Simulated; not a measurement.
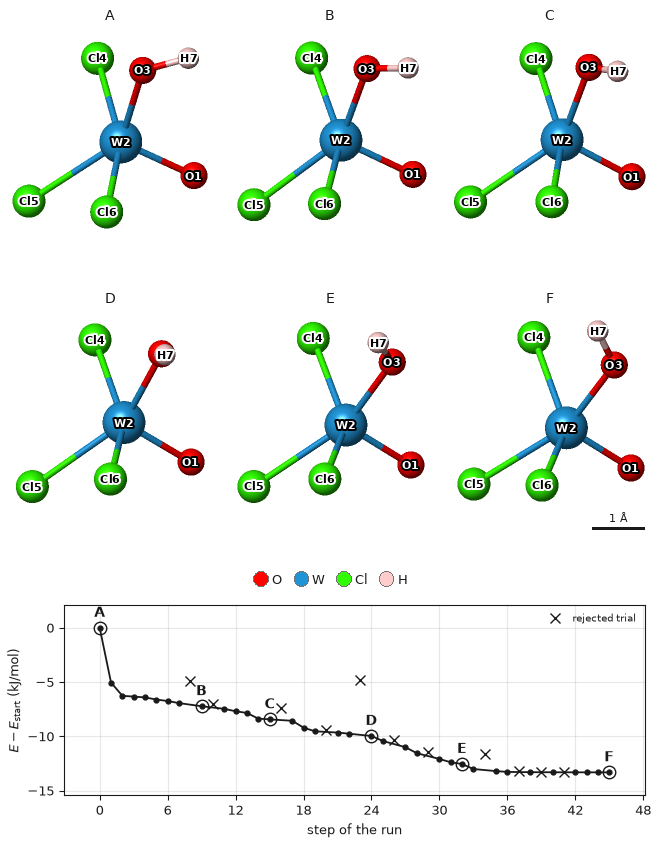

Frames of a relaxation of WHO$_{2}$Cl$_{3}$, marked on the history of the run. The picture is a ball-and-stick view, seen from a free direction.

The start comes from PBE-D4/def2-SVP.

These are results of RKS PBE0-D4/def2-TZVP, not measurements.

Input file:
```yaml
crystal:
  periodic: [false, false, false]
  atoms:
    - {symbol: O, position_ang: [-1.692946, -0.178327, 0.559751]}
    - {symbol: W, position_ang: [-0.201591, 0.126954, -0.189144]}
    - {symbol: O, position_ang: [1.169594, -0.751945, 0.771900]}
    - {symbol: Cl, position_ang: [-0.120167, -1.635891, -1.716622]}
    - {symbol: Cl, position_ang: [-0.572118, 1.495152, -2.033225]}
    - {symbol: Cl, position_ang: [0.408997, 2.085521, 0.932384]}
    - {symbol: H, position_ang: [1.069431, -1.209364, 1.629257]}
basis:
  gaussian: {orbitals: def2-TZVP}
hamiltonian: {xc: pbe0, dispersion: d4}
relax: {f_tol: 0.005, max_steps: 150}
```

Launched with:
```bash
dft run in.yaml --threads 4 --pin off --events-out ev --progress --plain --max-ram 11315MiB
```

Describe the path.

Answer. Over 34 accepted moves (45 points after the start) the energy falls by 13.3 kJ/mol. The largest force component goes from 1.5 to 0.0021 eV/Å. The line search rejected the trial steps at points 8, 10, 16, 20, 23, 26, 29, 34 and more of the run, counted from 0. The atom that moves furthest after the best rigid fit is O3 (0.68 Å). By element the largest moves are O 0.68 Å, H 0.64 Å, Cl 0.26 Å, W 0.13 Å. Near-neighbour distances that change, for instance: W2–Cl6 2.338 → 2.303 Å, W2–Cl4 2.334 → 2.303 Å, O1–W2 1.697 → 1.671 Å, W2–O3 1.891 → 1.866 Å. Among the angles between lasting bonds that change: Cl4–W2–Cl6 159.6° → 143.7°, O3–W2–Cl5 142.4° → 158.0°, O1–W2–O3 109.2° → 100.6°. Among other motions, groups turn about W2–O3 by about 170°. The run took 4.4 min on 4 threads of Arm Neoverse V1, on a shared host. From step 0 to 9: H7 moves most (0.23 Å), energy −7.22 kJ/mol. From step 9 to 15: H7 moves most (0.28 Å), energy −1.21 kJ/mol. From step 15 to 24: H7 moves most (0.27 Å), energy −1.53 kJ/mol. From step 24 to 32: H7 moves most (0.28 Å), energy −2.58 kJ/mol. From step 32 to 45: H7 moves most (0.29 Å), energy −0.77 kJ/mol.

```tsv
step	E − E(0), kJ/mol	largest force component, eV/Å	note
0	0.00	1.5077	
1	-5.04	0.3520	
2	-6.26	0.0677	
3	-6.33	0.0556	
4	-6.41	0.0851	
5	-6.60	0.0575	
6	-6.74	0.0743	
7	-6.93	0.1399	
8	-4.89	1.5295	rejected
9	-7.22	0.1997	
10	-7.01	0.7686	rejected
12	-7.68	0.1959	
14	-8.36	0.1734	
16	-7.41	1.0388	rejected
17	-8.56	0.3251	
19	-9.53	0.1120	
21	-9.64	0.0688	
23	-4.79	1.4481	rejected
25	-10.42	0.2833	
27	-10.99	0.1751	
28	-11.54	0.2508	
30	-12.07	0.1392	
32	-12.54	0.2691	
34	-11.65	0.4050	rejected
36	-13.26	0.0369	
38	-13.29	0.0181	
39	-13.29	0.0844	rejected
41	-13.29	0.0533	rejected
43	-13.31	0.0206	
45	-13.31	0.0021
```
